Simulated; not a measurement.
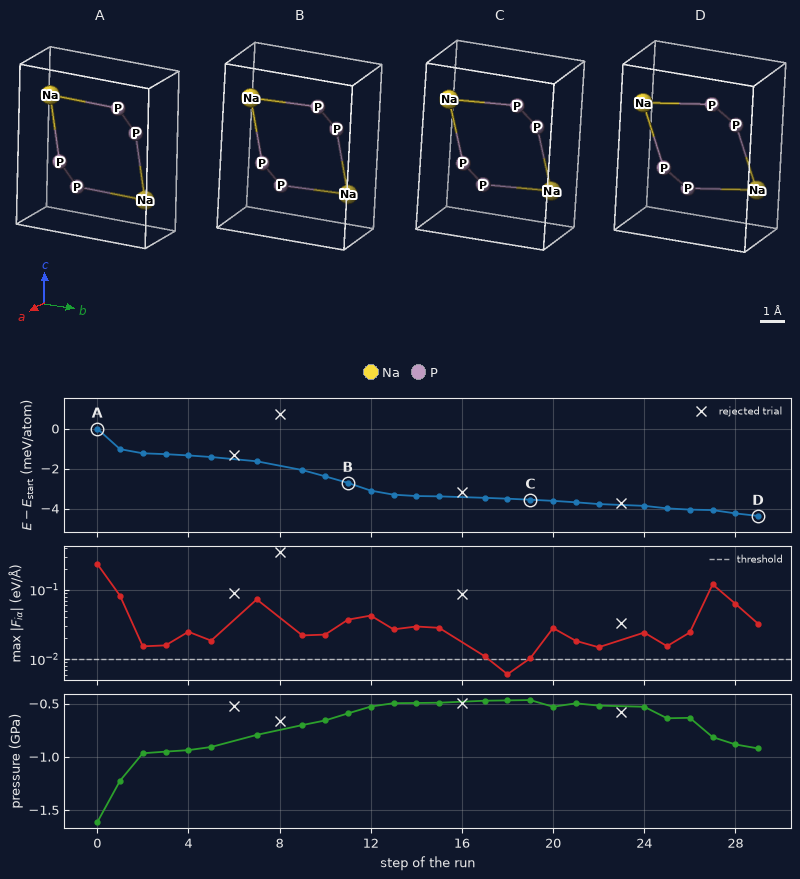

Frames of a relaxation of crystalline NaP2 (a generated structure, set up in P-1), marked on the history of the run. Style: ball-and-stick. Shown: the cell of the calculation, slightly off an axis.

These are results of an electronic-structure code, DFT PBE+D3(BJ), scalar-relativistic, plane waves, PAW, not measurements.

Input
```yaml
crystal:
  lattice:
    - [3.3090797476, 0.0, 0.0]
    - [-1.4218211205, 5.5083909104, 0.0]
    - [-0.4079988463, -1.1214233547, 6.9354638223]
  atoms:
    - { symbol: Na, position: [0.122165, 0.789117, 0.17356] }
    - { symbol: Na, position: [0.877835, 0.210883, 0.82644] }
    - { symbol: P, position: [0.610257, 0.676597, 0.784105] }
    - { symbol: P, position: [0.905792, 0.302178, 0.425419] }
    - { symbol: P, position: [0.389743, 0.323403, 0.215895] }
    - { symbol: P, position: [0.094208, 0.697822, 0.574581] }
basis:
  ecutwfc: 420
kpoints:
  mp_grid: { grid: [8, 6, 4] }
hamiltonian:
  xc: pbe
  dispersion: d3bj
scf:
  occupations: { method: gaussian, width: 0.02 }
output:
  forces: true
  stress: true
  eigenvalues: true
relax:
  adjacent_minimum: "off"
  f_tol: 0.01
  max_steps: 30
  cell: { stress_tol: 0.1, fix: [volume] }
```

Launched with:
```bash
dft run input.yaml --threads 4 --pin off --max-ram 8192MiB --backend cpu --events-out ev --progress --plain --runs-dir out
```

Q: What happens along the run?

A: The relaxation stopped without meeting its thresholds, so the last structure isn't shown to be converged. It used up its limit of 30 steps. The largest moves relative to the cell, 0.58 Å, are those of Na1 and Na2. Na2 goes along [2 −1 −1]. By element the largest moves are Na 0.58 Å, P 0.50 Å. The drawn cell changes at constant volume: a 3.309 → 3.315 Å (+0.2 %), b 5.689 → 5.739 Å (+0.9 %), c 7.037 → 7.219 Å (+2.6 %), α 98.0° → 95.8°, β 93.3° → 102.9°, γ 104.5° → 106.4°. Some distances before and after: Na1–P3 3.327 → 4.399 Å, Na1–P4 3.553 → 3.204 Å, Na1–P4 (another image) 3.452 → 3.184 Å, Na1–P5 3.174 → 3.039 Å. Among the angles between lasting bonds that change: Na2–P5–P4 155.0° → 124.1°, Na1–P5–Na2 74.8° → 102.1°, P3–Na1–P5 105.2° → 77.9°. The space group stays P-1 (No. 2). Over 25 accepted moves (29 points after the start) the energy falls by 4.4 meV per atom. The largest force component goes from 0.24 to 0.032 eV/Å. Pressure: −1.62 GPa at the start and −0.92 GPa at the end. The line search rejected the trial steps at points 6, 8, 16, 23 of the run. From step 0 to 11: Na atoms move most (0.30 Å), energy −2.7 meV per atom. From step 11 to 19: Na atoms move most (0.20 Å), energy −0.8 meV per atom. From step 19 to 29: P atoms move most (0.24 Å), energy −0.8 meV per atom.

Run time: the PBE+D3(BJ) fixed-volume relaxation behind this (6 atoms in its input) lasted 2.7 min of wall time on 4 threads of Arm Neoverse V1, with a peak memory of 0.58 GiB. The host was shared, so the time is rough. The program was a development build.
